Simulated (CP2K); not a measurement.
# Near-edge X-ray absorption of cyclopentanone by TDDFT

Wanted: line positions and strengths at the O K edge of cyclopentanone.

Program: CP2K 2026.2. Level of theory: linear-response TDDFT with core-valence separation, all-electron GAPW. Results are calculated unless marked as measured.

### 1. Starting point

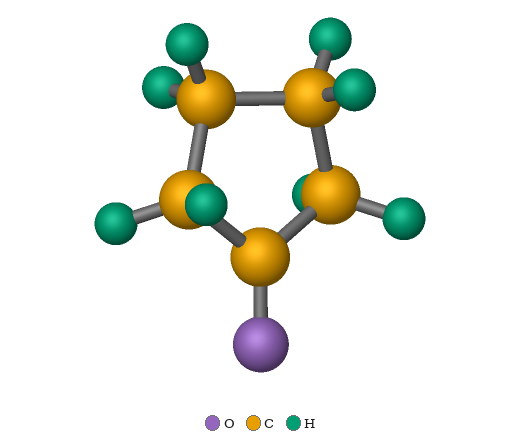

The starting structure, seen tilted (oxygen purple, carbon orange, hydrogen teal).

Bond lengths: O1–C2 1.224 Å, C2–C3 1.507 Å, C3–C4 1.524 Å, C4–C5 1.523 Å, C2–C6 1.507 Å, C5–C6 1.523 Å, C3–H7 1.092 Å, C3–H8 1.094 Å, C4–H9 1.094 Å, C4–H10 1.097 Å, C5–H11 1.097 Å, C5–H12 1.094 Å, C6–H13 1.094 Å, C6–H14 1.092 Å. Angles: O1–C2–C3 123.9°, O1–C2–C6 123.9°, C3–C2–C6 112.2°, C2–C3–C4 101.8°, C2–C3–H7 111.4°, C2–C3–H8 109.0°, C4–C3–H7 111.9°, C4–C3–H8 111.5°, H7–C3–H8 111.0°, C3–C4–C5 104.5°, C3–C4–H9 112.1°, C3–C4–H10 110.0°, C5–C4–H9 112.4°, C5–C4–H10 109.9°.

### 2. Geometry

The start structure is a rough guess, built from the bonding pattern.

The input, run.inp:

```
&GLOBAL
  PROJECT mol
  RUN_TYPE GEO_OPT
  PRINT_LEVEL LOW
  PREFERRED_DIAG_LIBRARY SCALAPACK
&END GLOBAL
&MOTION
  &GEO_OPT
    OPTIMIZER BFGS
    MAX_ITER 60
    MAX_FORCE 6.0E-4
    MAX_DR 6.0E-3
    RMS_DR 3.0E-3
  &END GEO_OPT
&END MOTION
&FORCE_EVAL
  &DFT
    BASIS_SET_FILE_NAME BASIS_MOLOPT_UZH
    POTENTIAL_FILE_NAME POTENTIAL_UZH
    CHARGE 0
    &MGRID
      CUTOFF 320
      REL_CUTOFF 40
    &END MGRID
    &SCF
      EPS_SCF 1.0E-6
      MAX_SCF 60
    &END SCF
    &XC
      &XC_FUNCTIONAL PBE
      &END XC_FUNCTIONAL
    &END XC
  &END DFT
  &SUBSYS
    &CELL
      ABC 12 12 12
      PERIODIC XYZ
    &END CELL
    &TOPOLOGY
      &CENTER_COORDINATES
      &END CENTER_COORDINATES
    &END TOPOLOGY
    &COORD
      O     1.053900    2.264200   -0.409200
      C     0.544100    1.168900   -0.211200
      C     1.331000   -0.101100   -0.016400
      C     0.241800   -1.160800   -0.125200
      C    -1.006100   -0.481100    0.421900
      C    -0.942500    0.935700   -0.134400
      H     2.093400   -0.220100   -0.788900
      H     1.781700   -0.091300    0.980000
      H     0.496100   -2.070600    0.426400
      H     0.087100   -1.434300   -1.176200
      H    -0.967300   -0.456700    1.517900
      H    -1.924300   -0.997900    0.128100
      H    -1.363700    0.989200   -1.142300
      H    -1.425100    1.655900    0.529500
    &END COORD
    &KIND O
      BASIS_SET TZV2P-MOLOPT-PBE-GTH-q6
      POTENTIAL GTH-PBE-q6
    &END KIND
    &KIND C
      BASIS_SET TZV2P-MOLOPT-PBE-GTH-q4
      POTENTIAL GTH-PBE-q4
    &END KIND
    &KIND H
      BASIS_SET TZV2P-MOLOPT-PBE-GTH-q1
      POTENTIAL GTH-PBE-q1
    &END KIND
  &END SUBSYS
&END FORCE_EVAL
```

The run is started by

```console
> OMP_NUM_THREADS=2 cp2k.psmp -i run.inp -o run.out
```

Numbers of over 12 decimals in the logs are rounded to 6 here.

Log:

```text
 [... set-up and first SCF ...]
    14 DIIS/Diag.  0.16E-05    1.5     0.00000080       -49.2208521521 -1.53E-12
  *** SCF run converged in    14 steps ***
  Electronic density on regular grids:        -33.9999999914        0.0000000086
  Core density on regular grids:               33.9999999976       -0.0000000024
  Total charge density on r-space grids:        0.0000000062
  Total charge density g-space grids:           0.0000000062
  Overlap energy of the core charge distribution:               2.68084e-06
[...]
Total charge density on r-space grids:        0.0000000322
  Total charge density g-space grids:           0.0000000322
  Overlap energy of the core charge distribution:               2.38485e-06
  Self energy of the core charge distribution:               -119.450676
  Core Hamiltonian energy:                                     36.719960
  Hartree energy:                                              48.605367
  Exchange-correlation energy:                                -15.100320
  Total energy:                                               -49.225667
 ENERGY| Total FORCE_EVAL ( QS ) energy [hartree]            -49.225667
```

Wall time 3.9 min (2 threads of Arm Neoverse V1, shared host); peak memory 1 GiB; 6.4 min of CPU time.

The optimisation converged. Bond lengths (Å): O1–C2 1.220, C2–C3 1.531, C2–C6 1.531, C3–C4 1.536, C4–C5 1.546, C5–C6 1.535, C–H 1.097 to 1.103.

### 3. O K edge, PBEh(45%), aug-cc-pVDZ

One atom of each bonding pattern is excited: O1 (bonded to C).

The input, run.inp:

```
&GLOBAL
  PROJECT mol
  RUN_TYPE ENERGY
  PRINT_LEVEL LOW
  PREFERRED_DIAG_LIBRARY SCALAPACK
&END GLOBAL
&FORCE_EVAL
  &DFT
    BASIS_SET_FILE_NAME EMSL_BASIS_SETS
    POTENTIAL_FILE_NAME POTENTIAL
    AUTO_BASIS RI_XAS MEDIUM
    CHARGE 0
    &MGRID
      CUTOFF 300
      REL_CUTOFF 50
      NGRIDS 5
    &END MGRID
    &QS
      METHOD GAPW
    &END QS
    &POISSON
      PERIODIC NONE
      PSOLVER WAVELET
    &END POISSON
    &SCF
      SCF_GUESS ATOMIC
      EPS_SCF 1.0E-07
      MAX_SCF 60
    &END SCF
    &XC
      &XC_FUNCTIONAL
        &HYB_GGA_XC_PBEH
          _BETA 0.45
        &END HYB_GGA_XC_PBEH
      &END XC_FUNCTIONAL
      &HF
        FRACTION 0.45
        &MEMORY
          MAX_MEMORY 6000
        &END MEMORY
      &END HF
    &END XC
    &XAS_TDP
      &DONOR_STATES
        DEFINE_EXCITED BY_INDEX
        ATOM_LIST 1
        STATE_TYPES 1s
        N_SEARCH 6
        LOCALIZE
      &END DONOR_STATES
      TAMM_DANCOFF T
      N_EXCITED 30
      GRID O 150 200
      &KERNEL
        RI_REGION 3
        &XC_FUNCTIONAL
          &HYB_GGA_XC_PBEH
            _BETA 0.45
          &END HYB_GGA_XC_PBEH
        &END XC_FUNCTIONAL
        &EXACT_EXCHANGE
          FRACTION 0.45
        &END EXACT_EXCHANGE
      &END KERNEL
    &END XAS_TDP
    &LOCALIZE
    &END LOCALIZE
  &END DFT
  &SUBSYS
    &CELL
      ABC 13 13 13
      PERIODIC NONE
    &END CELL
    &TOPOLOGY
      &CENTER_COORDINATES
      &END CENTER_COORDINATES
    &END TOPOLOGY
    &COORD
      O     1.104271    2.293343   -0.405171
      C     0.580792    1.207612   -0.214615
      C     1.318711   -0.122635   -0.041061
      C     0.223660   -1.195747   -0.126074
      C    -1.035717   -0.488974    0.426733
      C    -0.923545    0.945551   -0.108573
      H     2.135938   -0.215701   -0.766813
      H     1.783004   -0.104318    0.959603
      H     0.470036   -2.111735    0.425114
      H     0.059602   -1.481999   -1.175990
      H    -1.002906   -0.480826    1.527024
      H    -1.965665   -0.991629    0.133601
      H    -1.336234    1.026525   -1.128323
      H    -1.411949    1.720533    0.494547
    &END COORD
    &KIND O
      BASIS_SET aug-cc-pVDZ
      POTENTIAL ALL
    &END KIND
    &KIND C
      BASIS_SET aug-cc-pVDZ
      POTENTIAL ALL
    &END KIND
    &KIND H
      BASIS_SET aug-cc-pVDZ
      POTENTIAL ALL
    &END KIND
  &END SUBSYS
&END FORCE_EVAL
```

Log:

```text
[banner, memory and clock lines left out]
 [... set-up lines ...]
 [... banner ...]
 TOTAL NUMBERS AND MAXIMUM NUMBERS
  Total number of            - Atomic kinds:                                   3
                             - Atoms:                                         14
                             - Shell sets:                                    88
                             - Shells:                                        94
                             - Primitive Cartesian functions:                158
                             - Cartesian basis functions:                    222
                             - Spherical basis functions:                    210
  Maximum angular momentum of the orbital basis functions:                     2
 SCF PARAMETERS         Density guess:                                    ATOMIC
                        max_scf:                                              60
                        max_scf_history:                                       0
                        max_diis:                                              4
                        eps_scf:                                        1.00E-07
                        eps_scf_history:                                0.00E+00
                        eps_diis:                                       1.00E-01
                        eps_eigval:                                     1.00E-05
                        level_shift [a.u.]:                             0.000000
                        Mixing method:                           DIRECT_P_MIXING
                        No outer SCF
 Extrapolation method: initial_guess
 Number of electrons:                                                         46
 Number of occupied orbitals:                                                 23
 Number of molecular orbitals:                                                23
 Number of orbital functions:                                                210
 Number of independent orbital functions:                                    210
 SCF WAVEFUNCTION OPTIMIZATION
  Step     Update method      Time    Convergence         Total energy    Change
     1 P_Mix/Diag. 0.40E+00   22.2     0.50227883      -272.0539767655 -2.72E+02
     2 P_Mix/Diag. 0.40E+00    4.1     0.27546543      -271.1140197550  9.40E-01
     3 P_Mix/Diag. 0.40E+00    4.1     0.16324168      -270.7037804321  4.10E-01
     4 P_Mix/Diag. 0.40E+00    4.1     0.10788051      -270.5165092129  1.87E-01
     5 P_Mix/Diag. 0.40E+00    4.0     0.07492524      -270.4259912959  9.05E-02
     6 DIIS/Diag.  0.46E-02    4.2     0.06151762      -270.3797738141  4.62E-02
     7 DIIS/Diag.  0.17E-02    4.3     0.00004284      -270.3224769325  5.73E-02
     8 DIIS/Diag.  0.16E-02    4.5     0.00470804      -270.3224771388 -2.06E-07
     9 DIIS/Diag.  0.34E-02    4.1     0.00102974      -270.3224823196 -5.18E-06
    10 DIIS/Diag.  0.32E-03    4.1     0.00039443      -270.3224851868 -2.87E-06
    11 DIIS/Diag.  0.11E-03    4.0     0.00010344      -270.3224853347 -1.48E-07
    12 DIIS/Diag.  0.50E-04    4.1     0.00003166      -270.3224853496 -1.50E-08
    13 DIIS/Diag.  0.58E-05    4.2     0.00000518      -270.3224853509 -1.32E-09
    14 DIIS/Diag.  0.97E-05    4.1     0.00000462      -270.3224853510 -2.59E-11
    15 DIIS/Diag.  0.89E-05    4.1     0.00000242      -270.3224853510 -1.55E-11
    16 DIIS/Diag.  0.61E-06    4.1     0.00000036      -270.3224853510 -2.06E-11
    17 DIIS/Diag.  0.57E-06    4.1     0.00000037      -270.3224853510 -7.96E-13
    18 DIIS/Diag.  0.14E-06    4.1     0.00000012      -270.3224853510 -1.14E-13
    19 DIIS/Diag.  0.68E-07    4.0     0.00000005      -270.3224853510 -3.41E-13
  *** SCF run converged in    19 steps ***
  Electronic density on regular grids:        -34.7970292872       11.2029707128
  Core density on regular grids:               46.0000000000       -0.0000000000
  Hard and soft densities (Lebedev):         -240.0564810365     -228.8535098858
  Total Rho_soft + Rho1_hard - Rho1_soft      -46.0000004379
  Total charge density (r-space):              -0.0000004379
  Total Rho_soft + Rho0_soft (g-space):        -0.0000005188
  Overlap energy of the core charge distribution:               7.22282e-06
  Self energy of the core charge distribution:               -229.757645
  Core Hamiltonian energy:                                    -39.238912
  Hartree energy:                                              85.113292
  Exchange-correlation energy:                                 -9.223257
  Hartree-Fock Exchange energy:                               -16.644921
  GAPW| Exc from hard and soft atomic rho1:                   -12.559875
  GAPW| local Eh = 1 center integrals:                        -48.011174
  Total energy:                                              -270.322485
  !===========================================================================!
  !                              XAS TDP                                      !
  !    Starting TDDFPT driven X-rays absorption spectroscopy calculations     !
  !===========================================================================!
  # Create and initialize the XAS_TDP environment
 LOCALIZE| The spread relative to a set of orbitals is computed
 LOCALIZE| Orbitals to be localized: Those with index between          1 and        6
 LOCALIZE| Spread defined by the Berry phase operator
 LOCALIZE| Optimal unitary transformation generated by Jacobi algorithm
  XAS_TDP| Reference calculation: Restricted Closed-Shell Kohn-Sham
  XAS_TDP| Tamm-Dancoff Approximation (TDA): On
  XAS_TDP| Transition Dipole Representation: VELOCITY
  XAS_TDP| EPS_PGF_XAS: 1.0E-05 (= EPS_PGF_ORB)
  XAS_TDP| EPS_FILTER: 1.0E-10
  XAS_TDP| Radial Grid(s) Info: Kind,  na,  nr
                                   O, 150, 200
  XAS_TDP| RI Region's Radius:  3.00 Ang
  XAS_TDP| XC Kernel Functional(s) used for the kernel:
 [... set-up lines ...]
  XAS_TDP| Exact Exchange Kernel: Yes
  EXACT_EXCHANGE| Scale: 0.450
  EXACT_EXCHANGE| Potential : Coulomb
  EXACT_EXCHANGE| EPS_SCREENING: 1.0E-08
  XAS_TDP| Overlap matrix occupation:  1.00
  # Localizing core orbitals for better identification
    Spread Functional     sum_in -w_i ln(|z_in|^2)    sum_in w_i(1-|z_in|^2)
                          sum_in w_i(1-|z_in|^2)/n
    Initial Spread (Berry) :                 8.2656119598        7.9891282213
                                             1.3315213702
    Localization by iterative Jacobi rotation
    Localization  for spin   1 converged in      3 iterations
    Spread Functional     sum_in -w_i ln(|z_in|^2)    sum_in w_i(1-|z_in|^2)
                          sum_in w_i(1-|z_in|^2)/n
    Total Spread (Berry) :                   0.5455442898        0.5449855461
                                             0.0908309243
  # Diagonalize localized MOs wrt the KS matrix in the subspace of each excited
    atom for better donor state identification.
  # Assign the relevant subset of the    6  lowest energy MOs to excited atoms
                    Associated    Associated        Distance to   MO spread (Ang^2)
  Spin  MO index    atom index     atom kind    MO center (Ang)   -w_i ln(|z_ij|^2)
     1         1             1             O          1.256E-04           1.498E-02
  # Integrating the xc kernel on the atomic grids ...
      Excited atom, natoms in RI_REGION:
                 1                    8
  # Computing the RI 3-center Coulomb integrals ...
  # Computing the RI 3-center Exchange integrals for batch    1(/   1) of 1 atoms of kind: O
  # Start of calculations for donor state of type 1s for atom   1 of kind O
    The following localized MO(s) have been associated with the donor state(s)
    based on the overlap with the components of a minimal STO basis:
                                             Spin   MO index     overlap(sum)
                                                1          1          0.99549
    The next best overlap for spin 1 is 0.00000 for MO with index    1
    Mulliken population analysis retricted to the associated MO(s) yields:
                                                  Spin  MO index     charge
                                                     1         1      0.996
    Calculations done:
    First singlet XAS excitation energy (eV):                526.634901
  !===========================================================================!
  !     End of TDDFPT driven X-rays absorption spectroscopy calculations      !
  !===========================================================================!
 ENERGY| Total FORCE_EVAL ( QS ) energy [hartree]           -270.322485
```

Run time: 1.7 min. Hardware: 2 threads; peak memory 2.2 GiB; 3.1 min of CPU time.

210 basis functions. The leading line of an atom is its first one with 35 % of the strongest within 2.5 eV of its lowest line over the strength cut. The first lines with a strength over 0.0015, states within 0.01 eV together:

```
            atom  energy (eV)  states  strength, one atom
O1 (bonded to C)       526.63       1              0.0428
                       533.95       2              0.0027
                       534.58       2              0.0029
                       535.43       1              0.0023
                       535.65       1              0.0015
                       536.17       1              0.0025
                       536.66       1              0.0181
```

On this uncorrected scale the thresholds (GW2X ionisation energy less its shift, from the run below) lie at O1 532.7 eV; lines above them are discretised continuum.

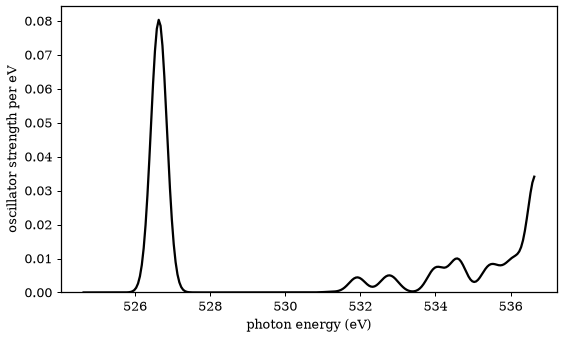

The O K spectrum of all atoms, Gaussian full width 0.5 eV.

### 4. GW2X correction, O K edge

Changed: GW2X switched on. The orbitals of the earlier run with this functional and basis are copied in, so most of the SCF is skipped.

Changes to run.inp since step 3:

```diff
@@ -25,3 +25,3 @@
     &SCF
-      SCF_GUESS ATOMIC
+      SCF_GUESS RESTART
       EPS_SCF 1.0E-07
@@ -64,2 +64,4 @@
       &END KERNEL
+      &GW2X
+      &END GW2X
     &END XAS_TDP
```

Log:

```text
 [... SCF ...]
 Total energy:                                              -270.322485
 [...]
  # Start of calculations for donor state of type 1s for atom   1 of kind O
    The following localized MO(s) have been associated with the donor state(s)
    based on the overlap with the components of a minimal STO basis:
                                             Spin   MO index     overlap(sum)
                                                1          1          0.99549
    The next best overlap for spin 1 is 0.00000 for MO with index    1
    Mulliken population analysis retricted to the associated MO(s) yields:
                                                  Spin  MO index     charge
                                                     1         1      0.996
    - GW2X correction for donor MO with spin  1 and MO index    1:
                             iteration                convergence (eV)
                                     1                       16.379226
                                     2                        5.096443
                                     3                        0.161362
                                     4                        0.000129
      Final GW2X shift for this donor MO (eV):   4.884361
    Calculations done:
    First singlet XAS excitation energy (eV):                531.519265
    Ionization potentials for XPS (GW2X):                    537.601825
  !===========================================================================!
  !     End of TDDFPT driven X-rays absorption spectroscopy calculations      !
  !===========================================================================!
 ENERGY| Total FORCE_EVAL ( QS ) energy [hartree]           -268.883146
```

It took 32 s on 2 threads; peak memory 2.3 GiB; 58 s of CPU time.

The closing ENERGY line (-268.883 Ha) differs from the SCF total energy (-270.322 Ha); it is printed after the GW2X step and isn't used here.

Against PBEh(45%) in aug-cc-pVDZ, the leading line moves by +4.89 eV, to 531.52 eV.

```
atom  GW2X shift (eV)  core ionisation energy (eV)  leading line (eV)  term value (eV)
  O1             4.88                       537.60             531.52             6.08
```

(Continued in part 2 of 2.)

[Banner, clock and machine lines of the logs are left out without a mark of their own.]

[Logs are printed without paths, hosts, clocks, repeated set-up lines and the standing remarks that a program may print on its own settings, such as how far it seeks lower states.]

[Hosts, paths, dates, database ids (printed as entryN), source tags and the programs' standing remarks are cut or masked in the printed files.]
